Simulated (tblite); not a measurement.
Geometry relaxation of C₂H₄F₂K (charge +1)

System: C₂H₄F₂K, charge +1.
Method: GFN2-xTB geometry optimisation, gas phase (tblite 0.8.0).

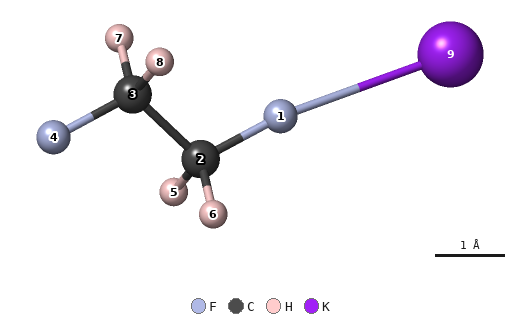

The starting structure (ball-and-stick view, seen at a tilt; atoms are numbered from 1 in the order of the input). Sticks mark near contacts.

Input file
```
{"job": {"kind": "relax", "xc": "GFN2-xTB", "basis": "xTB"}, "charge": 1, "multiplicity": 1}
F      1.115600     1.189100    -0.709900
C      0.723900    -0.012100    -0.216500
C     -0.712700     0.017800     0.183900
F     -1.096700    -1.175200     0.673600
H      0.907900    -0.810700    -0.935800
H      1.336700    -0.248300     0.686700
H     -1.343300     0.255000    -0.719400
H     -0.895100     0.821900     0.938000
K      2.264400     3.447400    -1.712500
```

The first line tells a small driver script what to run in tblite; the rest is the geometry in Å.

Run as:
```bash
OMP_NUM_THREADS=1 python <driver script> task.json out
```

Log
```
step      E/eV     max force
  0    -424.75580    2.274
  1    -424.84747    0.375
  2    -424.85430    0.261
  3    -424.86370    0.213
  4    -424.86794    0.203
  5    -424.87214    0.174
  6    -424.87426    0.174
  7    -424.87684    0.175
  8    -424.87982    0.177
  9    -424.88349    0.192
 10    -424.88782    0.219
 11    -424.89436    0.336
 12    -424.90361    0.486
 13    -424.91416    0.491
 14    -424.92318    0.236
 15    -424.92561    0.103
 16    -424.92660    0.095
 17    -424.92716    0.075
 18    -424.92799    0.076
 19    -424.92853    0.061
 20    -424.92894    0.060
 21    -424.92920    0.042
 22    -424.92940    0.042
 23    -424.92957    0.037
 24    -424.92972    0.039
 25    -424.92981    0.027
 26    -424.92986    0.019
 27    -424.92989    0.018
 28    -424.92991    0.017
 29    -424.92993    0.013
 30    -424.92994    0.010
 31    -424.92996    0.016
 32    -424.92999    0.022
 33    -424.93005    0.036
 34    -424.93014    0.044
 35    -424.93027    0.040
 36    -424.93043    0.048
 37    -424.93064    0.059
 38    -424.93088    0.060
 39    -424.93108    0.045
 40    -424.93119    0.034
 41    -424.93126    0.031
 42    -424.93132    0.032
 43    -424.93141    0.036
 44    -424.93150    0.035
 45    -424.93156    0.020
 46    -424.93159    0.015
 47    -424.93161    0.012
 48    -424.93161    0.005
```

Trajectory as extended XYZ (Å, eV, eV/Å), 24 of the 49 frames kept, from step=0 to step=48
```
9
Properties=species:S:1:pos:R:3:forces:R:3 step=0 energy=-424.75580
F     1.1156    1.1891   -0.7099    0.4300   1.0340  -0.5630
C     0.7239   -0.0121   -0.2165    0.8670  -1.6690   1.2790
C    -0.7127    0.0178    0.1839   -1.4230   1.3350  -0.5560
F    -1.0967   -1.1752    0.6736   -0.0100  -0.1560   0.1520
H     0.9079   -0.8107   -0.9358    0.0410   0.1250  -0.3800
H     1.3367   -0.2483    0.6867   -0.1020   0.3060  -0.4100
H    -1.3433    0.2550   -0.7194    0.2380  -0.2890   0.5880
H    -0.8951    0.8219    0.9380    0.0340  -0.5670  -0.1650
K     2.2644    3.4474   -1.7125   -0.0740  -0.1190   0.0550
9
Properties=species:S:1:pos:R:3:forces:R:3 step=2 energy=-424.85430
F     1.1255    1.2050   -0.7199    0.1800  -0.0690  -0.0520
C     0.7350   -0.0376   -0.1959   -0.0030   0.0150  -0.0110
C    -0.7354    0.0389    0.1748    0.0090   0.0220  -0.0180
F    -1.0977   -1.1739    0.6757   -0.0840   0.1660   0.0100
H     0.9096   -0.8086   -0.9464    0.0440   0.0830  -0.1970
H     1.3393   -0.2421    0.6841    0.1910   0.1040   0.1440
H    -1.3417    0.2491   -0.7102   -0.1520  -0.0710  -0.0370
H    -0.8960    0.8105    0.9366   -0.1050  -0.1130   0.0990
K     2.2621    3.4436   -1.7108   -0.0800  -0.1360   0.0610
9
Properties=species:S:1:pos:R:3:forces:R:3 step=4 energy=-424.86794
F     1.1427    1.2016   -0.7259    0.0820  -0.1230   0.0310
C     0.7378   -0.0402   -0.1928    0.1540   0.0880  -0.0990
C    -0.7384    0.0447    0.1711    0.1110  -0.0340   0.0040
F    -1.1055   -1.1608    0.6773   -0.0870  -0.0610   0.0390
H     0.9137   -0.8008   -0.9641    0.0050   0.1480   0.0860
H     1.3548   -0.2321    0.6940   -0.0560   0.0630  -0.1420
H    -1.3538    0.2422   -0.7114   -0.0590   0.0080  -0.0350
H    -0.9052    0.7995    0.9448   -0.0690   0.0520   0.0540
K     2.2546    3.4308   -1.7050   -0.0800  -0.1410   0.0630
9
Properties=species:S:1:pos:R:3:forces:R:3 step=6 energy=-424.87426
F     1.1588    1.1950   -0.7287    0.0630   0.0780  -0.0170
C     0.7455   -0.0368   -0.1950   -0.0550   0.0510  -0.0150
C    -0.7357    0.0467    0.1692   -0.0230  -0.0080   0.0350
F    -1.1142   -1.1560    0.6799    0.0260  -0.0460  -0.0170
H     0.9170   -0.7889   -0.9706    0.0240   0.0110   0.0660
H     1.3613   -0.2228    0.6918   -0.0470  -0.0090  -0.1040
H    -1.3628    0.2385   -0.7124    0.0810   0.0240   0.0540
H    -0.9141    0.7953    0.9513    0.0100   0.0400  -0.0650
K     2.2449    3.4139   -1.6974   -0.0790  -0.1420   0.0620
9
Properties=species:S:1:pos:R:3:forces:R:3 step=8 energy=-424.87982
F     1.1771    1.1960   -0.7320   -0.0270   0.1710  -0.0360
C     0.7474   -0.0280   -0.1993   -0.1260   0.0030   0.0410
C    -0.7344    0.0470    0.1708   -0.0790   0.0500   0.0010
F    -1.1187   -1.1567    0.6805    0.1330   0.0330  -0.0550
H     0.9217   -0.7781   -0.9693    0.0100  -0.1090  -0.0590
H     1.3621   -0.2162    0.6804    0.0480  -0.0490   0.0820
H    -1.3631    0.2381   -0.7091    0.0710   0.0270   0.0240
H    -0.9206    0.7966    0.9511    0.0480   0.0170  -0.0610
K     2.2292    3.3861   -1.6851   -0.0770  -0.1440   0.0630
9
Properties=species:S:1:pos:R:3:forces:R:3 step=10 energy=-424.88782
F     1.2004    1.2087   -0.7382   -0.2120   0.0430   0.0320
C     0.7449   -0.0138   -0.2047    0.0730  -0.0470   0.0220
C    -0.7357    0.0510    0.1731    0.0410   0.0870  -0.0750
F    -1.1148   -1.1566    0.6775    0.1850   0.0810  -0.0500
H     0.9286   -0.7682   -0.9695   -0.0600  -0.0700  -0.0900
H     1.3649   -0.2098    0.6677    0.0530  -0.0310   0.1740
H    -1.3592    0.2407   -0.7043   -0.0550   0.0450  -0.1110
H    -0.9269    0.8019    0.9471    0.0480   0.0360   0.0360
K     2.1984    3.3310   -1.6608   -0.0730  -0.1420   0.0620
9
Properties=species:S:1:pos:R:3:forces:R:3 step=13 energy=-424.91416
F     1.2124    1.2474   -0.7449   -0.3020  -0.3500   0.1640
C     0.7510    0.0120   -0.2135    0.2890  -0.0510  -0.0420
C    -0.7299    0.0761    0.1654    0.2650   0.0210  -0.1270
F    -1.0678   -1.1451    0.6602    0.0220   0.0530   0.0280
H     0.9330   -0.7559   -0.9791   -0.1090   0.2180   0.0560
H     1.3749   -0.2014    0.6618   -0.0890   0.0980  -0.0180
H    -1.3535    0.2578   -0.7110   -0.1070   0.0380  -0.1550
H    -0.9291    0.8242    0.9389    0.0530   0.0080   0.0780
K     2.1097    3.1698   -1.5898   -0.0220  -0.0360   0.0160
9
Properties=species:S:1:pos:R:3:forces:R:3 step=15 energy=-424.92561
F     1.1917    1.2442   -0.7386   -0.0370  -0.0830   0.0270
C     0.7606    0.0108   -0.2132   -0.0150  -0.0110   0.0100
C    -0.7192    0.0842    0.1565    0.0300  -0.0410  -0.0040
F    -1.0507   -1.1376    0.6558   -0.0740   0.0070   0.0300
H     0.9271   -0.7508   -0.9823   -0.0030   0.1020   0.0100
H     1.3747   -0.1987    0.6684   -0.0400   0.0630  -0.0380
H    -1.3549    0.2641   -0.7204    0.0670   0.0080   0.0060
H    -0.9220    0.8283    0.9388    0.0850  -0.0350  -0.0470
K     2.0936    3.1403   -1.5768   -0.0130  -0.0100   0.0060
9
Properties=species:S:1:pos:R:3:forces:R:3 step=17 energy=-424.92716
F     1.1906    1.2399   -0.7374   -0.0120   0.0540  -0.0170
C     0.7607    0.0106   -0.2129   -0.0490  -0.0160   0.0200
C    -0.7171    0.0824    0.1558   -0.0410  -0.0270   0.0140
F    -1.0548   -1.1366    0.6574   -0.0510   0.0000   0.0160
H     0.9271   -0.7445   -0.9828    0.0190  -0.0160  -0.0540
H     1.3733   -0.1946    0.6667    0.0170   0.0140   0.0440
H    -1.3522    0.2644   -0.7207    0.0580   0.0040  -0.0050
H    -0.9180    0.8266    0.9371    0.0720  -0.0040  -0.0220
K     2.0911    3.1367   -1.5751   -0.0130  -0.0080   0.0050
9
Properties=species:S:1:pos:R:3:forces:R:3 step=19 energy=-424.92853
F     1.1848    1.2407   -0.7366   -0.0260   0.0500  -0.0020
C     0.7585    0.0090   -0.2117    0.0440  -0.0060  -0.0230
C    -0.7169    0.0790    0.1557   -0.0070  -0.0050   0.0110
F    -1.0605   -1.1361    0.6597   -0.0530  -0.0100   0.0090
H     0.9279   -0.7402   -0.9865    0.0290  -0.0460  -0.0280
H     1.3722   -0.1902    0.6687    0.0200  -0.0140   0.0270
H    -1.3445    0.2663   -0.7227   -0.0080  -0.0050  -0.0320
H    -0.9071    0.8263    0.9335    0.0100   0.0370   0.0360
K     2.0863    3.1300   -1.5720   -0.0090  -0.0010   0.0020
9
Properties=species:S:1:pos:R:3:forces:R:3 step=21 energy=-424.92920
F     1.1788    1.2434   -0.7358   -0.0260  -0.0040   0.0170
C     0.7596    0.0069   -0.2118    0.0320  -0.0020  -0.0180
C    -0.7171    0.0769    0.1560    0.0250   0.0110  -0.0010
F    -1.0670   -1.1359    0.6614   -0.0360   0.0170  -0.0050
H     0.9299   -0.7408   -0.9901    0.0340  -0.0120   0.0210
H     1.3726   -0.1889    0.6718    0.0070  -0.0150  -0.0320
H    -1.3406    0.2669   -0.7256   -0.0130  -0.0090   0.0030
H    -0.9000    0.8277    0.9334   -0.0140   0.0130   0.0150
K     2.0844    3.1285   -1.5711   -0.0090   0.0010   0.0010
9
Properties=species:S:1:pos:R:3:forces:R:3 step=23 energy=-424.92957
F     1.1752    1.2450   -0.7347   -0.0110  -0.0160   0.0110
C     0.7617    0.0058   -0.2129   -0.0250  -0.0070   0.0120
C    -0.7161    0.0765    0.1563    0.0040   0.0110  -0.0070
F    -1.0733   -1.1345    0.6620   -0.0040   0.0310  -0.0100
H     0.9338   -0.7421   -0.9909    0.0270   0.0040   0.0210
H     1.3740   -0.1893    0.6711    0.0170  -0.0130  -0.0300
H    -1.3397    0.2662   -0.7264    0.0050   0.0010   0.0240
H    -0.8978    0.8290    0.9344   -0.0030  -0.0140  -0.0210
K     2.0829    3.1282   -1.5707   -0.0090   0.0020   0.0010
9
Properties=species:S:1:pos:R:3:forces:R:3 step=25 energy=-424.92981
F     1.1722    1.2454   -0.7333    0.0040  -0.0070  -0.0020
C     0.7620    0.0049   -0.2132   -0.0200  -0.0070   0.0160
C    -0.7152    0.0769    0.1562   -0.0150  -0.0020  -0.0040
F    -1.0779   -1.1318    0.6619    0.0080   0.0050   0.0030
H     0.9383   -0.7427   -0.9901    0.0070   0.0020   0.0010
H     1.3760   -0.1903    0.6686    0.0210  -0.0100   0.0020
H    -1.3388    0.2661   -0.7259    0.0010   0.0170   0.0010
H    -0.8965    0.8296    0.9338    0.0040  -0.0030  -0.0190
K     2.0804    3.1269   -1.5698   -0.0090   0.0040   0.0000
9
Properties=species:S:1:pos:R:3:forces:R:3 step=27 energy=-424.92989
F     1.1712    1.2451   -0.7329    0.0060  -0.0040  -0.0010
C     0.7614    0.0042   -0.2126    0.0110  -0.0030   0.0010
C    -0.7154    0.0770    0.1559   -0.0030  -0.0050   0.0000
F    -1.0787   -1.1309    0.6620   -0.0020  -0.0100   0.0070
H     0.9398   -0.7426   -0.9897   -0.0030  -0.0010  -0.0010
H     1.3776   -0.1911    0.6680    0.0070  -0.0060   0.0060
H    -1.3384    0.2672   -0.7259   -0.0050   0.0140  -0.0110
H    -0.8957    0.8298    0.9327   -0.0010   0.0110  -0.0020
K     2.0789    3.1263   -1.5694   -0.0090   0.0050   0.0000
9
Properties=species:S:1:pos:R:3:forces:R:3 step=29 energy=-424.92993
F     1.1712    1.2445   -0.7328    0.0060  -0.0040   0.0020
C     0.7616    0.0036   -0.2120    0.0120  -0.0010  -0.0040
C    -0.7158    0.0767    0.1557    0.0080   0.0010   0.0010
F    -1.0793   -1.1309    0.6625   -0.0050   0.0000   0.0000
H     0.9405   -0.7427   -0.9896   -0.0060  -0.0040   0.0000
H     1.3789   -0.1920    0.6680   -0.0060  -0.0020   0.0020
H    -1.3385    0.2687   -0.7264    0.0030   0.0010  -0.0010
H    -0.8955    0.8305    0.9318   -0.0030   0.0060   0.0010
K     2.0775    3.1265   -1.5692   -0.0090   0.0050   0.0000
9
Properties=species:S:1:pos:R:3:forces:R:3 step=31 energy=-424.92996
F     1.1719    1.2439   -0.7326    0.0070  -0.0020   0.0020
C     0.7624    0.0031   -0.2119   -0.0070  -0.0030   0.0010
C    -0.7156    0.0766    0.1557    0.0050   0.0070   0.0000
F    -1.0802   -1.1308    0.6628    0.0000   0.0120  -0.0070
H     0.9406   -0.7432   -0.9895   -0.0040  -0.0060  -0.0010
H     1.3796   -0.1928    0.6681   -0.0070  -0.0020   0.0020
H    -1.3384    0.2696   -0.7267    0.0120  -0.0070   0.0070
H    -0.8956    0.8313    0.9313    0.0030  -0.0040  -0.0030
K     2.0759    3.1272   -1.5691   -0.0090   0.0050   0.0000
9
Properties=species:S:1:pos:R:3:forces:R:3 step=33 energy=-424.93005
F     1.1749    1.2415   -0.7317    0.0100   0.0000  -0.0010
C     0.7642    0.0012   -0.2116   -0.0340  -0.0030   0.0100
C    -0.7141    0.0772    0.1555   -0.0110   0.0140  -0.0020
F    -1.0829   -1.1291    0.6629    0.0100   0.0240  -0.0110
H     0.9403   -0.7452   -0.9894    0.0020  -0.0060  -0.0010
H     1.3805   -0.1956    0.6688   -0.0030  -0.0040   0.0020
H    -1.3363    0.2718   -0.7273    0.0180  -0.0150   0.0040
H    -0.8955    0.8337    0.9295    0.0160  -0.0140  -0.0010
K     2.0695    3.1294   -1.5686   -0.0090   0.0040   0.0000
9
Properties=species:S:1:pos:R:3:forces:R:3 step=35 energy=-424.93027
F     1.1833    1.2350   -0.7291    0.0120  -0.0020  -0.0050
C     0.7674   -0.0042   -0.2102   -0.0360   0.0040   0.0110
C    -0.7107    0.0799    0.1547   -0.0270   0.0160  -0.0060
F    -1.0887   -1.1230    0.6625    0.0140   0.0170  -0.0040
H     0.9387   -0.7511   -0.9891    0.0100   0.0000   0.0110
H     1.3820   -0.2033    0.6708   -0.0020  -0.0110  -0.0030
H    -1.3291    0.2769   -0.7293    0.0030  -0.0160  -0.0240
H    -0.8932    0.8396    0.9248    0.0330  -0.0120   0.0200
K     2.0508    3.1353   -1.5670   -0.0070   0.0040   0.0010
9
Properties=species:S:1:pos:R:3:forces:R:3 step=38 energy=-424.93088
F     1.2076    1.2162   -0.7226    0.0060  -0.0090  -0.0060
C     0.7725   -0.0181   -0.2055    0.0380   0.0150  -0.0160
C    -0.7044    0.0897    0.1510   -0.0010  -0.0060  -0.0110
F    -1.1026   -1.1043    0.6610   -0.0090  -0.0220   0.0170
H     0.9357   -0.7663   -0.9856    0.0120   0.0100   0.0280
H     1.3843   -0.2260    0.6758   -0.0210  -0.0110  -0.0060
H    -1.3093    0.2885   -0.7404   -0.0430   0.0080  -0.0410
H    -0.8802    0.8547    0.9161    0.0220   0.0130   0.0330
K     1.9970    3.1504   -1.5616   -0.0040   0.0020   0.0010
9
Properties=species:S:1:pos:R:3:forces:R:3 step=40 energy=-424.93119
F     1.2219    1.2060   -0.7198    0.0040   0.0000  -0.0050
C     0.7761   -0.0243   -0.2036    0.0210   0.0040  -0.0110
C    -0.7018    0.0952    0.1481    0.0110  -0.0070  -0.0090
F    -1.1107   -1.0945    0.6609   -0.0050  -0.0060   0.0040
H     0.9358   -0.7740   -0.9822    0.0120  -0.0020   0.0060
H     1.3846   -0.2390    0.6780   -0.0220  -0.0010   0.0090
H    -1.3013    0.2947   -0.7486   -0.0290   0.0130   0.0110
H    -0.8714    0.8629    0.9136    0.0100  -0.0010  -0.0070
K     1.9674    3.1579   -1.5583   -0.0020   0.0010   0.0010
9
Properties=species:S:1:pos:R:3:forces:R:3 step=42 energy=-424.93132
F     1.2253    1.2043   -0.7201    0.0050   0.0030  -0.0030
C     0.7776   -0.0248   -0.2040   -0.0190  -0.0080   0.0020
C    -0.7012    0.0958    0.1470   -0.0010   0.0010  -0.0040
F    -1.1119   -1.0934    0.6611    0.0080   0.0120  -0.0090
H     0.9369   -0.7755   -0.9809    0.0150  -0.0100  -0.0110
H     1.3830   -0.2413    0.6789   -0.0110   0.0070   0.0140
H    -1.3027    0.2963   -0.7493   -0.0050   0.0050   0.0310
H    -0.8693    0.8638    0.9133    0.0100  -0.0100  -0.0210
K     1.9629    3.1597   -1.5579   -0.0020   0.0010   0.0010
9
Properties=species:S:1:pos:R:3:forces:R:3 step=44 energy=-424.93150
F     1.2325    1.1997   -0.7197    0.0020  -0.0070   0.0040
C     0.7798   -0.0279   -0.2042   -0.0320  -0.0130   0.0060
C    -0.6991    0.0975    0.1445   -0.0120   0.0070   0.0050
F    -1.1149   -1.0890    0.6607    0.0140   0.0100  -0.0140
H     0.9395   -0.7800   -0.9794    0.0150  -0.0090  -0.0160
H     1.3796   -0.2467    0.6821   -0.0010   0.0140   0.0030
H    -1.3029    0.3009   -0.7495    0.0100  -0.0030   0.0170
H    -0.8632    0.8667    0.9100    0.0060   0.0010  -0.0070
K     1.9494    3.1638   -1.5564   -0.0010   0.0000   0.0010
9
Properties=species:S:1:pos:R:3:forces:R:3 step=46 energy=-424.93159
F     1.2392    1.1942   -0.7181    0.0000  -0.0100   0.0040
C     0.7810   -0.0322   -0.2037   -0.0020  -0.0050  -0.0030
C    -0.6972    0.1001    0.1427   -0.0040   0.0020   0.0050
F    -1.1182   -1.0835    0.6598    0.0030  -0.0060  -0.0020
H     0.9414   -0.7847   -0.9790    0.0060  -0.0020  -0.0040
H     1.3778   -0.2519    0.6846   -0.0010   0.0090  -0.0050
H    -1.2997    0.3052   -0.7509    0.0000   0.0000  -0.0050
H    -0.8571    0.8709    0.9067   -0.0020   0.0120   0.0080
K     1.9334    3.1666   -1.5540    0.0000   0.0000   0.0010
9
Properties=species:S:1:pos:R:3:forces:R:3 step=48 energy=-424.93161
F     1.2406    1.1928   -0.7176    0.0000  -0.0020  -0.0010
C     0.7810   -0.0332   -0.2037    0.0050   0.0000  -0.0020
C    -0.6970    0.1008    0.1426    0.0010   0.0000   0.0000
F    -1.1186   -1.0827    0.6595   -0.0010  -0.0040   0.0010
H     0.9420   -0.7856   -0.9792    0.0000  -0.0010   0.0020
H     1.3776   -0.2523    0.6848   -0.0010   0.0020  -0.0010
H    -1.2989    0.3060   -0.7515   -0.0020   0.0020  -0.0030
H    -0.8562    0.8723    0.9065   -0.0010   0.0030   0.0030
K     1.9302    3.1668   -1.5533    0.0000   0.0000   0.0010
```

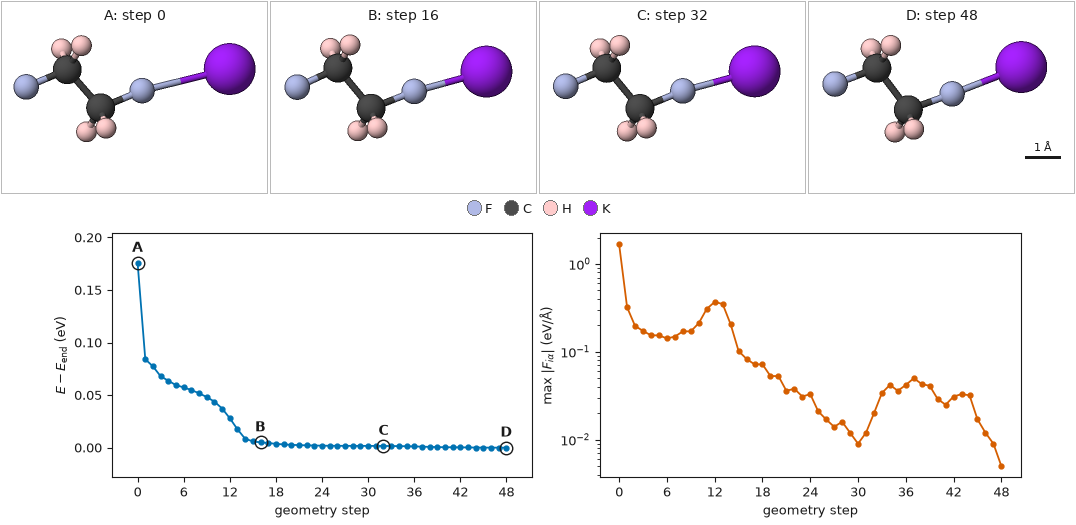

Frames of the relaxation (ball-and-stick view, seen at a tilt) above the curves, on which the letters mark them (steps are counted from 0).

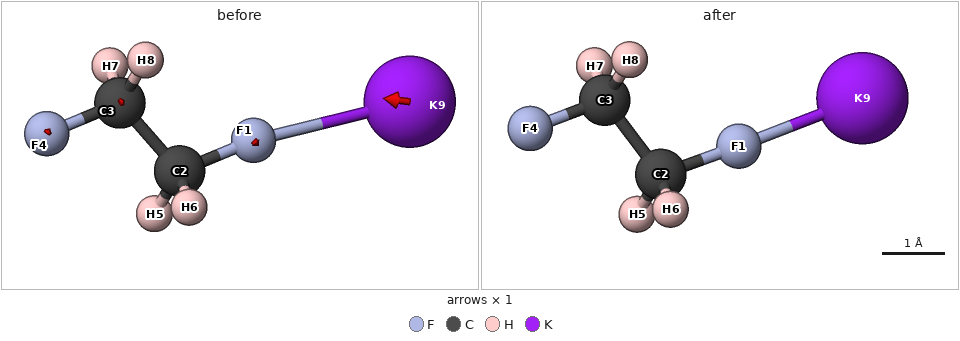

Before (left) and after (right) the relaxation, at one scale (ball-and-stick view, seen at a tilt). The red arrows give the displacements, at true length. The atom that moves furthest after the best rigid fit is K9 (0.46 Å). By element the largest moves are K 0.46 Å, F 0.13 Å, C 0.10 Å, H 0.08 Å. Distances before and after: F1–K9 2.725 → 2.252 Å, F1–C2 1.356 → 1.407 Å, C2–C3 1.492 → 1.524 Å, C3–H7 1.127 → 1.097 Å. Among the angles that change: C2–F1–K9 171.7° → 178.7°, H5–C2–H6 106.6° → 111.0°, F1–C2–H5 111.1° → 107.0°. Over 48 geometry steps the energy falls by 0.176 eV. The largest force component goes from 1.7 to 0.005 eV/Å. (Atoms are counted from 1 in the order of the input.)

Key numbers

| quantity | value |
| --- | --- |
| outcome | converged |
| total energy | −424.9316 eV |
| hardware | 1 CPU thread, shared host |
| peak memory | 0.39 GiB |

The GFN2-xTB geometry optimisation behind this (9 atoms in its input) took 0.36 s (wall time) on one thread of Intel Xeon Platinum 8175M. The machine was shared, so the time is rough.
